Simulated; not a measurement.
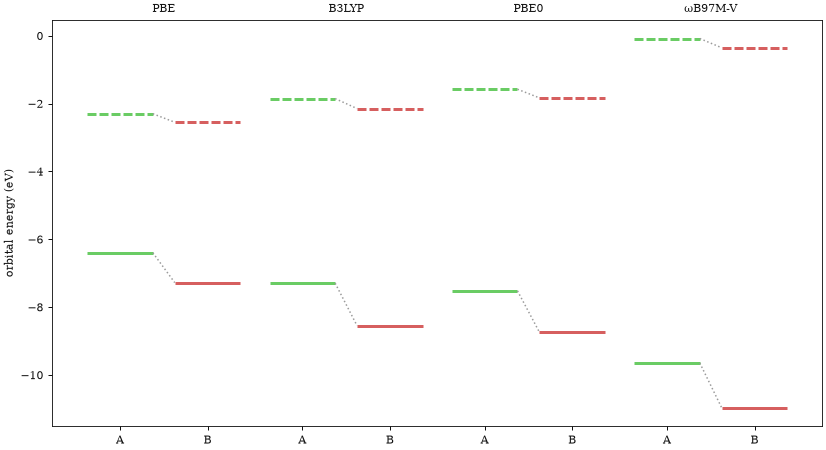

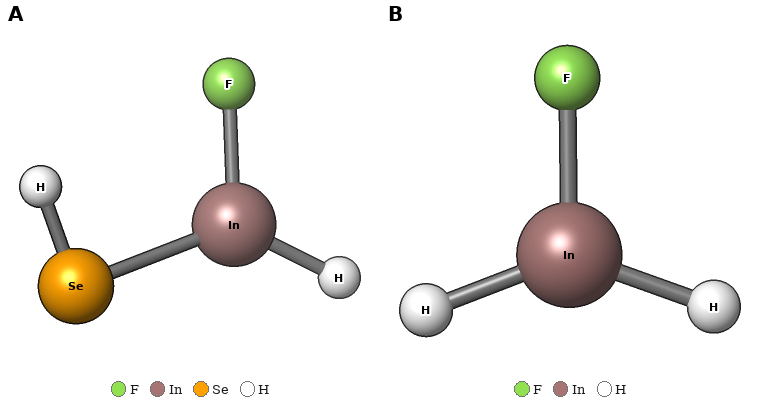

One change: A, InH₂SeF (SMILES [F][InH][SeH]), becomes B, InH₂F (SMILES [F][InH2]). SeH on In is replaced by H. HOMO (solid) and LUMO (dashed) computed in def2-TZVPP at PBE0-D4/def2-TZVP geometries, both minima by their frequencies, gas phase.

Q: What does the change do to HOMO and LUMO?

A: PBE: the HOMO falls by 0.88 eV, the LUMO falls by 0.25 eV, and the separation goes from 4.10 to 4.73 eV. B3LYP: the HOMO falls by 1.25 eV, the LUMO falls by 0.29 eV, and the separation goes from 5.44 to 6.40 eV. PBE0: the HOMO falls by 1.22 eV, the LUMO falls by 0.25 eV, and the separation goes from 5.94 to 6.91 eV. ωB97M-V: the HOMO falls by 1.32 eV, the LUMO falls by 0.27 eV, and the separation goes from 9.57 to 10.61 eV.

Q: Do the functionals agree on the effect?

A: They agree on the direction for both levels; the HOMO shift lies between −1.32 and −0.88 eV and the LUMO shift between −0.29 and −0.25 eV, while the separations themselves differ by up to 5.9 eV between functionals.

Caveats: core potentials past krypton; spin-orbit coupling is left out, and with In it can shift these values.
